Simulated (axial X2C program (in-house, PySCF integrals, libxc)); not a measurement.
## Relativistic diatomic calculation for BiC⁻

System: BiC⁻, single determinant with Ω = 0.
Method: PBE0, two-component X2C with atomic mean-field Coulomb and Gaunt terms, Bi dyall-acv3z, C dyall-av3z (cores contracted) (axial X2C program (in-house, PySCF integrals, libxc)).

**The input**
```
{"zs": [83, 6], "q": -1, "bas": ["dyall-acv3z", "dyall-av3z"], "levels": ["PBE0", "HF", "BLYP"], "cc": true, "r0": 2.08, "thr": -1.0, "nmax": 90, "npts": 10, "nst": 2, "ntry": 6}
```

The line is the task of a batch: nuclear charges, charge, bases, the levels to run, a first guess of the distance and further settings. This report covers PBE0 with spin-orbit coupling. The log is that of the reference distance 2.005 Å, started from orbitals converged before.

Launched within a batch (the task file carries these settings):
```bash
python <driver script> task.json out
```

**The program's output**
```
two-component X2C + atomic mean field  PBE0
basis functions 229  fitting functions 1216  grid points 5078
iter        total energy     max residual
   1     -21580.956267719     1.57e-05
   2     -21580.956267719     5.47e-07
converged
one-electron -29756.41412513  Coulomb 8474.13533160  exact exchange -100.67470132  xc functional -308.34828787  nuclear repulsion 131.43653418  atomic mean-field constant -21.09101919
```

**The points of the curve**

| R (Å) | E (hartree) | dipole (D; origin at the first atom, positive when the second is positive) | highest filled (eV) | lowest empty (eV) |
| --- | --- | --- | --- | --- |
| 1.885 | −21580.949125 | −5.58 | −0.53 | 2.94 |
| 1.945 | −21580.954677 | −5.68 | −0.59 | 2.93 |
| 2.005 | −21580.956268 | −5.77 | −0.62 | 2.92 |
| 2.075 | −21580.954333 | −5.87 | −0.57 | 2.90 |
| 2.145 | −21580.949421 | −5.96 | −0.51 | 2.84 |

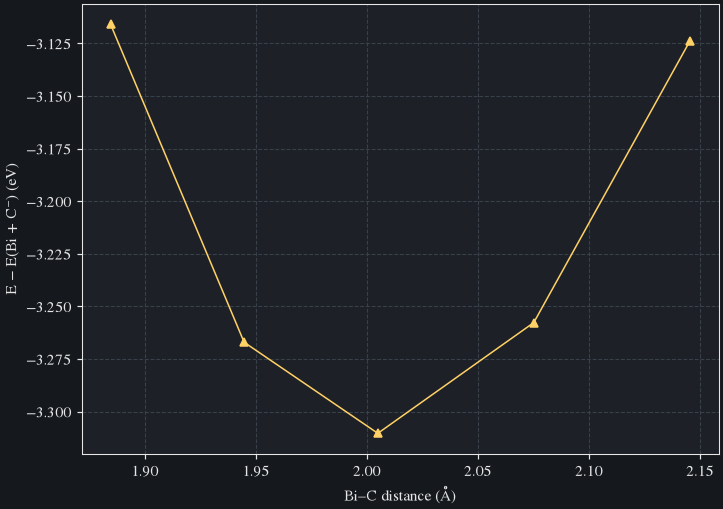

Energy at 5 bond lengths, for one set of occupations held fixed; the line joins the points. A polynomial of degree 3 through 5 points gives rₑ = 2.004 Å, ωₑ = 739.5 cm⁻¹ and Bₑ = 0.3700 cm⁻¹. The minimum lies 3.31 eV below Bi + C⁻, each computed as one determinant at the same level.

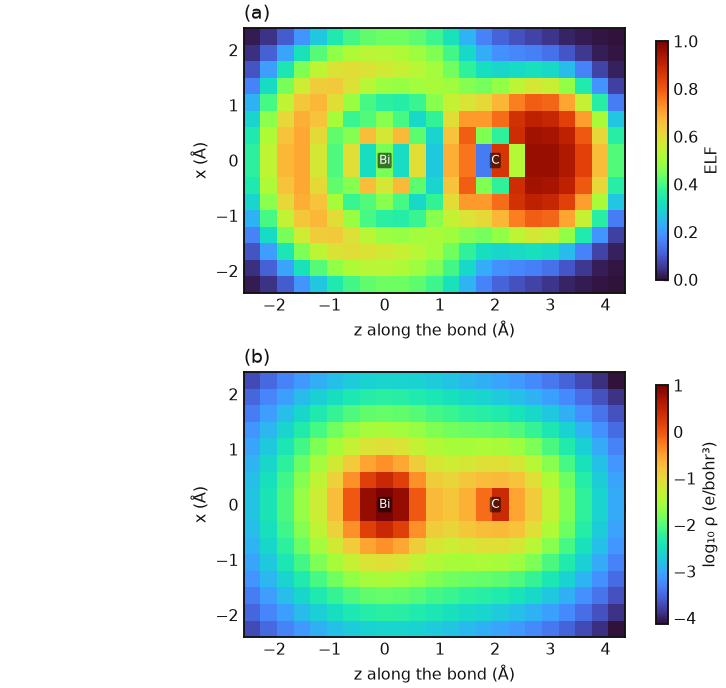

(a) electron localisation function; (b) electron density on a logarithmic scale, in a plane that holds the axis, at 2.00 Å, on points 0.3 Å apart (one half computed, the other mirrored); the structure near the nuclei is finer than these points.

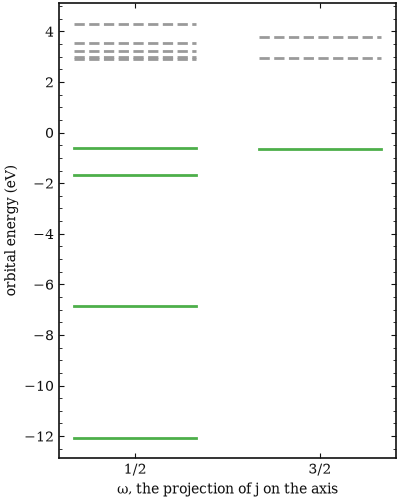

Orbital energies near the frontier at 2.00 Å, filled (solid) and empty (dashed); the Kramers partners at −ω are degenerate and not drawn. The highest filled spinor (1/2; 53 % C p, 31 % Bi p) lies at −0.62 eV, the lowest empty one (1/2; 77 % Bi p, 13 % Bi s) at 2.92 eV.

**Key numbers**

- outcome: converged
- bond length rₑ: 2.004 Å
- ωₑ: 739.5 cm⁻¹
- energy at the minimum: −21580.95627 hartree
- depth below the fragments: 3.31 eV
- hardware: 1 thread of Arm Neoverse V2, 24 GiB of memory available, shared host
- wall time: 9.8 s
- peak memory: 0.72 GiB

**Notes**

Caveats: 5 of the 10 points asked for were kept.
